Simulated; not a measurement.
## Relaxing random alloy of the monolayer 2H WS2-WSe2 line, x = 0.62 (75 atoms)

Aim: bring random alloy of the monolayer 2H WS2-WSe2 line, x = 0.62 (75 atoms) to a nearby minimum of the energy and see what moves.

Calculated with an electronic-structure code; Kohn-Sham DFT, PBE, PAW (set soft_2, large core), plane waves.

## (1) The structure

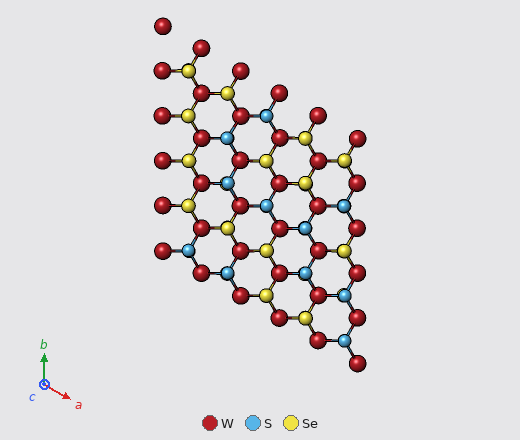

The cell as given, from above (tungsten red, sulfur blue, selenium yellow). Bonds to atoms that aren't drawn are left out. Some periodic images of atoms are drawn too.

The cell holds 75 atoms: 25 W, 19 S and 31 Se. Cell: a = 16.337 Å, b = 16.337 Å, c = 18.500 Å, α = 90.0°, β = 90.0°, γ = 120.0°. It derives from WS2 (monolayer 2H WS2-WSe2) and WSe2, repeated 5×5×1. Monolayer 2H WS2-WSe2: 75 atoms, 31 of 50 S sites given to Se at random, cell and internal coordinates interpolated linearly between the end members (Vegard's rule); not relaxed, displaced by a Gaussian of 0.02 Å. Lattice constants are starting values near those of PBE. Vacuum lies along c.

Limits known from the start: The host structure and its lattice constant were typed by rule, without a check against the phase diagram. Only the Γ point is sampled in the main run, in a cell whose shortest periodic width is 14 Å. No spin–orbit coupling is included, so levels derived from the heavy atoms are approximate.

## (2) Single point at the start

A single point comes first, to see the forces before anything moves.

input.yaml reads:

```yaml
crystal:
  lattice:
    - [16.3375, 0.0, 0.0]
    - [-8.16875, 14.14869, 0.0]
    - [0.0, 0.0, 18.5]
  atoms:
    - { symbol: W, position: [0.00156, 0.99914, 0.49943] }
    - { symbol: S, position: [0.13263, 0.06789, 0.58609] }
    - { symbol: S, position: [0.13493, 0.06559, 0.41176] }
    - { symbol: W, position: [0.00073, 0.20207, 0.49777] }
    - { symbol: Se, position: [0.13267, 0.26612, 0.58981] }
    - { symbol: S, position: [0.13187, 0.26642, 0.41047] }
    - { symbol: W, position: [0.00046, 0.40082, 0.49881] }
    - { symbol: Se, position: [0.13537, 0.46794, 0.58912] }
    - { symbol: S, position: [0.13395, 0.4657, 0.41129] }
    - { symbol: W, position: [0.99867, 0.59962, 0.50057] }
    - { symbol: Se, position: [0.13221, 0.66611, 0.58784] }
    - { symbol: Se, position: [0.13182, 0.66572, 0.41141] }
    - { symbol: W, position: [0.9988, 0.80033, 0.50179] }
    - { symbol: Se, position: [0.13411, 0.8664, 0.58762] }
    - { symbol: Se, position: [0.13361, 0.86906, 0.41147] }
    - { symbol: W, position: [0.19936, 0.00027, 0.50227] }
    - { symbol: S, position: [0.33392, 0.06754, 0.58891] }
    - { symbol: Se, position: [0.33209, 0.06505, 0.41104] }
    - { symbol: W, position: [0.20016, 0.20083, 0.50091] }
    - { symbol: Se, position: [0.33468, 0.26707, 0.58954] }
    - { symbol: Se, position: [0.3333, 0.26844, 0.41197] }
    - { symbol: W, position: [0.19998, 0.40069, 0.49992] }
    - { symbol: S, position: [0.33579, 0.46882, 0.59094] }
    - { symbol: Se, position: [0.3306, 0.46463, 0.41087] }
    - { symbol: W, position: [0.20082, 0.60124, 0.50034] }
    - { symbol: S, position: [0.33064, 0.66623, 0.58948] }
    - { symbol: S, position: [0.33415, 0.66774, 0.41118] }
    - { symbol: W, position: [0.19989, 0.80026, 0.50044] }
    - { symbol: Se, position: [0.33366, 0.86683, 0.58786] }
    - { symbol: Se, position: [0.33388, 0.86684, 0.41264] }
    - { symbol: W, position: [0.4016, 0.00026, 0.49959] }
    - { symbol: Se, position: [0.53285, 0.06727, 0.58866] }
    - { symbol: Se, position: [0.53294, 0.06673, 0.41075] }
    - { symbol: W, position: [0.40054, 0.19937, 0.50132] }
    - { symbol: Se, position: [0.53425, 0.26751, 0.5874] }
    - { symbol: Se, position: [0.53406, 0.26771, 0.41039] }
    - { symbol: W, position: [0.3997, 0.40005, 0.49852] }
    - { symbol: S, position: [0.53432, 0.46786, 0.58765] }
    - { symbol: S, position: [0.53283, 0.46481, 0.41138] }
    - { symbol: W, position: [0.39881, 0.60159, 0.50044] }
    - { symbol: Se, position: [0.53276, 0.66557, 0.58996] }
    - { symbol: S, position: [0.53443, 0.66404, 0.41276] }
    - { symbol: W, position: [0.40223, 0.80048, 0.4987] }
    - { symbol: S, position: [0.53426, 0.86641, 0.58793] }
    - { symbol: S, position: [0.53222, 0.86744, 0.41228] }
    - { symbol: W, position: [0.5996, 0.00074, 0.49876] }
    - { symbol: Se, position: [0.73435, 0.06673, 0.58838] }
    - { symbol: Se, position: [0.73382, 0.06789, 0.41223] }
    - { symbol: W, position: [0.60075, 0.20019, 0.50008] }
    - { symbol: S, position: [0.73425, 0.267, 0.58932] }
    - { symbol: Se, position: [0.73123, 0.26322, 0.41254] }
    - { symbol: W, position: [0.60299, 0.40062, 0.49989] }
    - { symbol: S, position: [0.73308, 0.4665, 0.5886] }
    - { symbol: Se, position: [0.73159, 0.46594, 0.41034] }
    - { symbol: W, position: [0.60009, 0.59958, 0.50054] }
    - { symbol: Se, position: [0.73382, 0.66806, 0.58881] }
    - { symbol: Se, position: [0.73467, 0.66399, 0.41072] }
    - { symbol: W, position: [0.60289, 0.80357, 0.49973] }
    - { symbol: Se, position: [0.73323, 0.86635, 0.59002] }
    - { symbol: Se, position: [0.73346, 0.86763, 0.41107] }
    - { symbol: W, position: [0.79866, 0.00044, 0.50054] }
    - { symbol: S, position: [0.93484, 0.06651, 0.58791] }
    - { symbol: S, position: [0.93419, 0.06701, 0.41172] }
    - { symbol: W, position: [0.80073, 0.20164, 0.5004] }
    - { symbol: S, position: [0.93645, 0.26824, 0.58929] }
    - { symbol: Se, position: [0.93177, 0.26752, 0.41187] }
    - { symbol: W, position: [0.80173, 0.40148, 0.49957] }
    - { symbol: Se, position: [0.93394, 0.46587, 0.59069] }
    - { symbol: Se, position: [0.93046, 0.46418, 0.40963] }
    - { symbol: W, position: [0.79812, 0.59842, 0.50211] }
    - { symbol: S, position: [0.93198, 0.66477, 0.58979] }
    - { symbol: Se, position: [0.93174, 0.66492, 0.41237] }
    - { symbol: W, position: [0.80046, 0.79939, 0.50152] }
    - { symbol: Se, position: [0.93463, 0.86895, 0.58912] }
    - { symbol: Se, position: [0.93532, 0.86682, 0.4101] }
kpoints:
  mp_grid: { grid: [1, 1, 1] }
hamiltonian:
  xc: pbe
  pseudopotentials: { kind: paw, core: large }
scf:
  occupations: { method: fermi_dirac, width: 0.025 }
output:
  forces: true
```

Command:

```bash
$ dft run input.yaml --threads 6 --pin off --max-ram 102400MiB --backend cuda --events-out ev --progress --plain --runs-dir out
```

Numbers of over 12 decimals in the logs are rounded to 6 here.

What it wrote:

```text
Engine: dft, x86_64-unknown-linux-gnu
Pseudopotentials: kind: paw
Pseudopotential: W, paw, valence charge 14, recommended cutoff 420 eV (normal), W.paw
Pseudopotential: S, paw, valence charge 6, recommended cutoff 420 eV (normal), S.paw
Pseudopotential: Se, paw, valence charge 6, recommended cutoff 420 eV (normal), Se.paw#standard-large-core
[... 5 lines on functional and potentials left out ...]
device memory: the entry about to start is reckoned to put 7.1 GiB on a device that reports 72.0 GiB free
GPU FFT provider: cuFFT
GPU libraries: cuBLAS 13.8.2, cuFFT 12.4.0, cuSOLVER 12.3.4
Crystal: 75 atoms, lattice volume = 4276.353 Å³
Basis set: ecut = 420 eV, 83725 PW (Γ), exchange–correlation on 240×240×250 points (8 copies of the dense FFT grid, shifted against one another)
Bands: 400, of which v1, the nominal top of the filled ones, is band 325 counted from 1 (324 counted from 0)
Symmetry: 1 space group operations
Space group: P1 (ITA 1), of the structure as read, at distance tolerance 1.6e-4 Å
k-points: 1
[... 7 lines on functional and potentials left out ...]
Initial density: superposition of atomic densities (neutral atoms: chi_scale 0, normalization atom)
Initial wavefunctions: pseudopotential atomic-orbital guess
GPU buffer pool allocated for 1800000 grid points (all kernels)
GPU transforms: local potential and band sums: pruned to the plane-wave sphere, on 120×120×125
Functional: x = pbe(κ = 0.804, μ = 0.219515), c = pbe(β = 0.066725)
SCF iter   1: F=—  HF=-356738.951275 eV  |F-HF|=—  |Δ(HF+E_count)|=         —  Δρ=2.32e-2  dr2=2.78e1  ethr=3.10e-3  ⟨swp⟩=8.0  Hψ=2032  notcnv=0  defer=8
preconditioner: auto → Resta (q_TF=auto, 1.993 Å⁻¹)  ε∞=3.2  [insulator: Δε(μ)=1.994 eV  Ē_g=8.196 eV  σ=0.025 eV  W_gap=1.00  n_scr=562 (ndim 8)  ℏωp=12.0 eV  f_vac=0.613  D(μ)=0.00/eV (n_scr^D=0)  ε∞_Penn≈3.2  vacuum switching on, ρ_ref=4.9e-3 e/Å³]
SCF iter   2: F=—  HF=-356731.951718 eV  |F-HF|=—  |Δ(HF+E_count)|=    7.00e0  Δρ=1.09e-2  dr2=8.42e0  ethr=3.10e-3  ⟨swp⟩=3.0  Hψ=658  notcnv=0  defer=57
SCF iter   3: F=—  HF=-356731.433950 eV  |F-HF|=—  |Δ(HF+E_count)|=   5.18e-1  Δρ=7.64e-3  dr2=6.85e0  ethr=1.30e-3  ⟨swp⟩=4.0  Hψ=997  notcnv=0  defer=37
automatic band count: iteration 3 solves 377 bands in place of 400: the levels show a gap, and the empty bands left out lie too high to hold charge; the band table lists the bands solved (type scf.n_extra_bands for more)
SCF iter   4: F=—  HF=-356730.775005 eV  |F-HF|=—  |Δ(HF+E_count)|=   6.59e-1  Δρ=2.88e-3  dr2=1.17e0  ethr=1.05e-3  ⟨swp⟩=4.0  Hψ=983  notcnv=0  defer=35
SCF iter   5: F=—  HF=-356730.641285 eV  |F-HF|=—  |Δ(HF+E_count)|=   1.34e-1  Δρ=1.27e-3  dr2=9.58e-2  ethr=1.80e-4  ⟨swp⟩=6.0  Hψ=660  notcnv=0  defer=38
SCF iter   6: F=—  HF=-356730.640216 eV  |F-HF|=—  |Δ(HF+E_count)|=   1.07e-3  Δρ=5.39e-4  dr2=4.07e-2  ethr=1.47e-5  ⟨swp⟩=2.0  Hψ=670  notcnv=0  defer=40
SCF iter   7: F=—  HF=-356730.639220 eV  |F-HF|=—  |Δ(HF+E_count)|=   9.96e-4  Δρ=2.62e-4  dr2=8.66e-3  ethr=6.26e-6  ⟨swp⟩=6.0  Hψ=518  notcnv=0  defer=40
SCF iter   8: F=—  HF=-356730.637503 eV  |F-HF|=—  |Δ(HF+E_count)|=   1.72e-3  Δρ=1.29e-4  dr2=1.17e-3  ethr=1.33e-6  ⟨swp⟩=3.0  Hψ=509  notcnv=0  defer=40
SCF iter   9: F=—  HF=-356730.637732 eV  |F-HF|=—  |Δ(HF+E_count)|=   2.29e-4  Δρ=7.28e-5  dr2=8.92e-4  ethr=1.79e-7  ⟨swp⟩=3.0  Hψ=646  notcnv=0  defer=40
SCF iter  10: F=—  HF=-356730.639644 eV  |F-HF|=—  |Δ(HF+E_count)|=   1.91e-3  Δρ=3.71e-5  dr2=2.00e-4  ethr=1.37e-7  ⟨swp⟩=2.0  Hψ=497  notcnv=0  defer=40
SCF iter  11: F=—  HF=-356730.637672 eV  |F-HF|=—  |Δ(HF+E_count)|=   1.97e-3  Δρ=1.41e-5  dr2=1.76e-5  ethr=3.07e-8  ⟨swp⟩=2.0  Hψ=493  notcnv=0  defer=40
SCF iter  12: F=—  HF=-356730.636794 eV  |F-HF|=—  |Δ(HF+E_count)|=   8.78e-4  Δρ=7.75e-6  dr2=6.49e-6  ethr=2.70e-9  ⟨swp⟩=3.0  Hψ=579  notcnv=0  defer=40
SCF iter  13: F=—  HF=-356730.636794 eV  |F-HF|=—  |Δ(HF+E_count)|=   7.29e-8  Δρ=4.85e-6  dr2=2.18e-6  ethr=9.98e-10  ⟨swp⟩=2.0  Hψ=485  notcnv=0  defer=40
SCF iter  14: F=—  HF=-356730.636794 eV  |F-HF|=—  |Δ(HF+E_count)|=   2.37e-7  Δρ=1.94e-6  dr2=2.87e-7  ethr=3.35e-10  ⟨swp⟩=4.0  Hψ=797  notcnv=0  defer=40
SCF iter  15: F=—  HF=-356730.636794 eV  |F-HF|=—  |Δ(HF+E_count)|=   8.65e-8  Δρ=1.12e-6  dr2=1.43e-7  ethr=1.54e-11  ⟨swp⟩=5.0  Hψ=1347  notcnv=0
SCF iter  16: F=-356730.636794 eV  HF=-356730.636794 eV  |F-HF|=1.93e-8  |Δ(HF+E_count)|=   1.68e-8  Δρ=5.69e-7  dr2=4.01e-8  ethr=1.54e-11  ⟨swp⟩=4.0  Hψ=1106  notcnv=0
SCF 1 converged in 16 iterations: F = -356730.636794 eV  dr2 = 4.01e-8
  greatest PAW one-centre occupation: 1.000 electrons in one spin orbital (limit 2), on the W atom at site 39 (counted from 0), in its partial waves of l = 0
SCF converged after 16 iterations
Free energy (F): -356730.636794 eV
Harris-Foulkes:  -356730.636794 eV  (|F-HF|=1.93e-8)
Internal energy: -356730.636794 eV  (E = F + TS)
E sigma→0 (E₀):  -356730.636794 eV
Fermi energy:    0.963253 eV
--- Per-component energies (eV) ---
  E_band       = -11698.020659
  E_kinetic    = 16434.934076
  E_local      = -329894.954293  (includes V_loc(G=0)·N_el)
  E_nonlocal   = 2224.659472
  E_hartree    = 156603.731314
  E_xc         = -14433.182522
  E_vxc        = -10176.796023  (∫ρ·V_xc dr)
  E_paw        = -293811.976997  (= ΣΔE_a)
  E_vpaw       = -3493.308795  (= ΣTr[D̂ρ^β])
  E_aug_tail   = -0.001383  (compensation charges beyond the density's cutoff)
  E_ewald      = 106146.153540
  E_smearing   = -0.000000  (= −TS)
  E_closure    = 0.000000  (closes the sum)
  Σ components = -356730.636794   (vs F -356730.636794, Δ=0.00e0)
--- Forces (eV/Å), atoms counted from 1 ---
  atom   1  W     -0.52988347     1.92806963    -0.28869565
  atom   2  S      0.14816597    -0.05696162    -0.69593029
  atom   3  S     -0.22796796     0.23744182     1.47587438
  atom   4  W      0.29092627    -1.17553178     0.91116536
  atom   5  Se    -0.13200298     0.18574821     0.48117033
  atom   6  S      0.17944920     0.09612088     1.52965283
  atom   7  W      0.72614171    -0.22570310     0.74961374
  atom   8  Se    -0.22449225    -0.06828731     0.69315823
  atom   9  S     -0.15611523     0.27242451     1.39111297
  atom  10  W     -0.49416510    -0.25386934     0.55249169
  atom  11  Se     0.09653382     0.07928756     1.32347831
  atom  12  Se     0.10063306     0.05413491    -0.92667419
  atom  13  W      0.42965398    -1.05873512    -0.04652214
  atom  14  Se    -0.23005080     0.03671534     1.77258903
[...]
atom  74  Se    -0.05046795    -0.08981597     1.30970706
  atom  75  Se    -0.32857854    -0.07536007    -0.59303526
  max |Σ_I F_I| component: 3.03e-5 eV/Å
```

Elapsed: 3.4 s, on 1 × NVIDIA H100 80GB HBM3 with 6 threads of AMD EPYC 7R13 (Zen 3), shared host; peak memory 1.8 GiB.

That memory is the host's; the program planned up to 7.1 GiB on the GPU.

The program notes that potentials were chosen by core size.

Read from the output:

```yaml
free_energy: -356730.6368 eV
free_energy_per_atom: -4756.4085 eV/atom
scf_cycles: 16
r_m_s_force_component: 0.7971 eV/Å
longest_force: 2.342 eV/Å
fermi_energy: 0.9633 eV
```

The r.m.s. force component of 0.80 eV/Å sets the starting point.

Length of the force by element:

```tsv
element	coordination	atoms	mean length of the force (eV/Å)	spread	least	most
S	all	19	1.45	0.271	0.714	2.05
Se	all	31	1.04	0.347	0.431	1.79
W	all	25	1.49	0.603	0.216	2.34
```

## (3) Relaxation

With the cell held, the atoms are moved downhill towards a nearby minimum.

Edit input.yaml of step 2 so:

```diff
@@ -16 +16,4 @@
   forces: true
+relax:
+  f_tol: 0.04
+  max_steps: 150
```

What it wrote:

```text
[...]
GPU FFT provider: cuFFT
GPU libraries: cuBLAS 13.8.2, cuFFT 12.4.0, cuSOLVER 12.3.4
Crystal: 75 atoms, lattice volume = 4276.353 Å³
Basis set: ecut = 420 eV, 83725 PW (Γ), exchange–correlation on 240×240×250 points (8 copies of the dense FFT grid, shifted against one another)
Bands: 400, of which v1, the nominal top of the filled ones, is band 325 counted from 1 (324 counted from 0)
Symmetry: 1 space group operations
[...]
k-points: 1
[...]
GPU buffer pool allocated for 1800000 grid points (all kernels)
[...]
SCF iter   1: F=—  HF=-356738.951247 eV  |F-HF|=—  |Δ(HF+E_count)|=         —  Δρ=2.32e-2  dr2=2.78e1  ethr=3.10e-3  ⟨swp⟩=8.0  Hψ=2032  notcnv=0  defer=8
[...]
SCF iter  11: F=-356730.636781 eV  HF=-356730.636795 eV  |F-HF|=1.33e-5  |Δ(HF+E_count)|=   3.41e-5  Δρ=1.58e-5  dr2=2.30e-5  ethr=6.15e-9  ⟨swp⟩=4.0  Hψ=1515  notcnv=0
SCF 1 converged in 11 iterations: F = -356730.636781 eV  dr2 = 2.30e-5
[...]
relax step   1: F+E_penalty+E_count = -356730.63678139 eV  Δ(F+E_penalty+E_count) = +0.000e0 eV  max|allowed force component| = 2.212e0 eV/Å  Δτ_max = 0.0000 Å  (11 SCF iters, dr2 threshold 4.00e-5 eV, accepted)
[...]
relax step   2: F+E_penalty+E_count = -356733.52862220 eV  Δ(F+E_penalty+E_count) = -2.892e0 eV  max|allowed force component| = 9.153e-1 eV/Å  Δτ_max = 0.1968 Å  (8 SCF iters, dr2 threshold 1.00e-4 eV, accepted)
[...]
relax step   3: F+E_penalty+E_count = -356733.98461389 eV  Δ(F+E_penalty+E_count) = -4.560e-1 eV  max|allowed force component| = 4.160e-2 eV/Å  Δτ_max = 0.1053 Å  (8 SCF iters, dr2 threshold 5.24e-5 eV, accepted)
[...]
relax step   4: F+E_penalty+E_count = -356733.98463192 eV  Δ(F+E_penalty+E_count) = -1.803e-5 eV  max|allowed force component| = 4.201e-2 eV/Å  Δτ_max = 0.0000 Å  (6 SCF iters, accepted)
[...]
relax step   5: F+E_penalty+E_count = -356733.98600589 eV  Δ(F+E_penalty+E_count) = -1.374e-3 eV  max|allowed force component| = 3.089e-3 eV/Å  Δτ_max = 0.0067 Å  (8 SCF iters, accepted)
SCF converged after 8 iterations
Free energy (F): -356733.986006 eV
[...]
Internal energy: -356733.986006 eV  (E = F + TS)
E sigma→0 (E₀):  -356733.986006 eV
Fermi energy:    1.009080 eV
[...]
--- Forces (eV/Å), atoms counted from 1 ---
  atom   1  W     -0.00022974    -0.00014109     0.00029335
  atom   2  S      0.00066518    -0.00009185    -0.00030226
  atom   3  S      0.00032604    -0.00001908    -0.00005506
  atom   4  W     -0.00030191    -0.00131330    -0.00097054
  atom   5  Se     0.00019082    -0.00084286     0.00069198
  atom   6  S     -0.00061155     0.00022504    -0.00105280
  atom   7  W      0.00107209     0.00001595     0.00054021
  atom   8  Se    -0.00017507     0.00013216    -0.00031903
  atom   9  S      0.00008048     0.00044376    -0.00077569
  atom  10  W     -0.00010974    -0.00012672     0.00096575
  atom  11  Se    -0.00129290    -0.00047891    -0.00042844
  atom  12  Se     0.00202285    -0.00006626    -0.00029161
  atom  13  W     -0.00060624    -0.00008269     0.00076902
  atom  14  Se    -0.00033962     0.00034381    -0.00077031
[...]
atom  74  Se     0.00048190    -0.00027624    -0.00037580
  atom  75  Se    -0.00051323     0.00078543     0.00004835
  max |Σ_I F_I| component: 1.40e-4 eV/Å
--- Relaxed structure (5 steps of the walk, 5 accepted, 0 SCFs on fresh bases) ---
  F+E_penalty+E_count = -356733.98600589 eV   max|allowed force component| = 3.089e-3 eV/Å
  atoms:
    - { symbol: W, position: [0.00197333, 1.003668, 0.501825] }
    - { symbol: S, position: [0.133849, 0.067099, 0.585410] }
    - { symbol: S, position: [0.132439, 0.068625, 0.417321] }
    - { symbol: W, position: [-0.000113949, 0.199011, 0.501820] }
[...]
- { symbol: Se, position: [0.933803, 0.869505, 0.409857] }
```

The job ended after 11 s (1 × NVIDIA H100 80GB HBM3 with 6 threads; peak memory 1.8 GiB).

That memory is the host's; the program planned up to 7.1 GiB on the GPU.

Relaxation path:

```tsv
step	energy less that of the first step (eV)	largest force component (eV/Å)
1	0.0000	2.2121
2	-2.8918	0.9153
3	-3.3478	0.0416
4	-3.3479	0.0420
5	-3.3492	0.0031
```

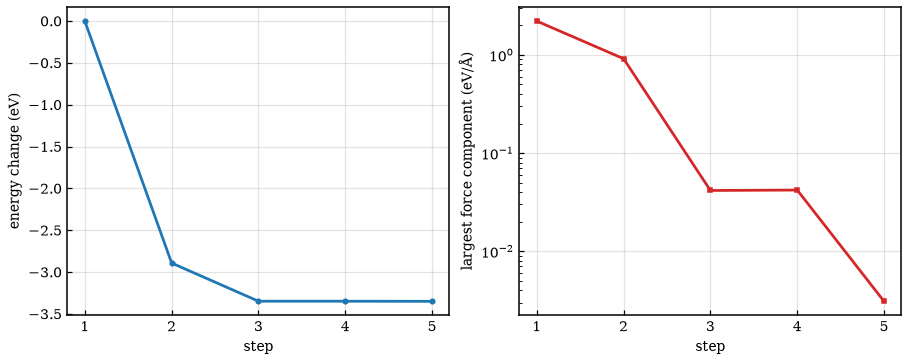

Energy and largest force along the relaxation.

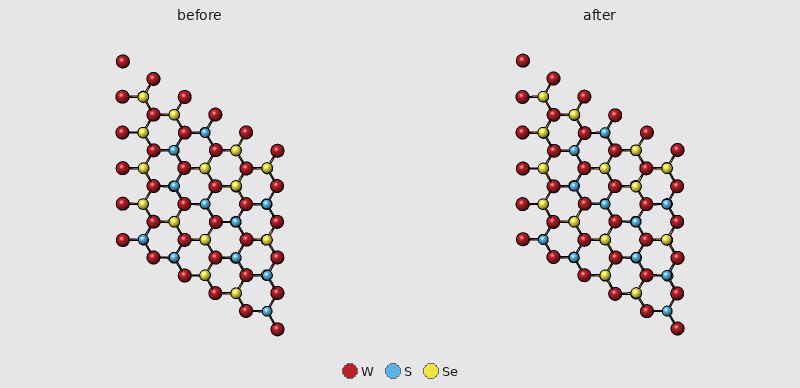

The structure before and after the relaxation, drawn at the same scale. Bonds to atoms that aren't drawn are left out.

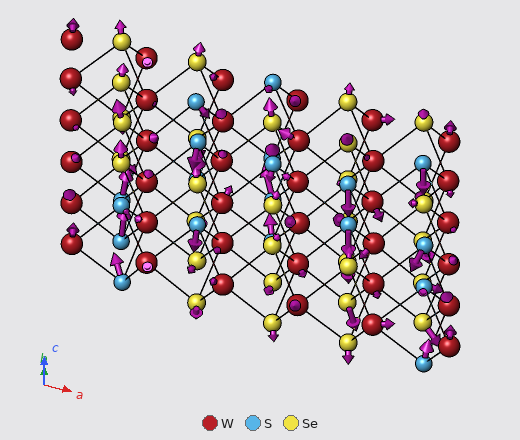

Displacements in the relaxation, exaggerated; the longest in the cell stands for 0.18 Å. Bonds to atoms that aren't drawn are left out. Some periodic images of atoms are drawn too.

The atoms that moved most (Å):

```tsv
atom	dx	dy	dz	length
S6	0.020	0.003	0.180	0.181
S50	-0.006	0.013	-0.175	0.176
S9	0.022	0.015	0.161	0.163
S42	-0.066	0.037	0.141	0.160
S53	0.006	-0.004	-0.160	0.160
S71	-0.002	0.011	-0.159	0.159
Se51	0.021	0.042	-0.152	0.159
S65	-0.051	-0.029	-0.127	0.140
```

The relaxation changed the energy by -44.7 meV/atom, and atoms moved by 0.091 Å r.m.s., 0.18 Å at most.

[end of part 1 of 3]

[Logs are printed without paths, hosts, clocks, repeated set-up lines and the standing remarks that a program may print on its own settings, such as how far it seeks lower states.]

[Hosts, paths, dates, database ids (printed as entryN), source tags and the programs' standing remarks are cut or masked in the printed files.]
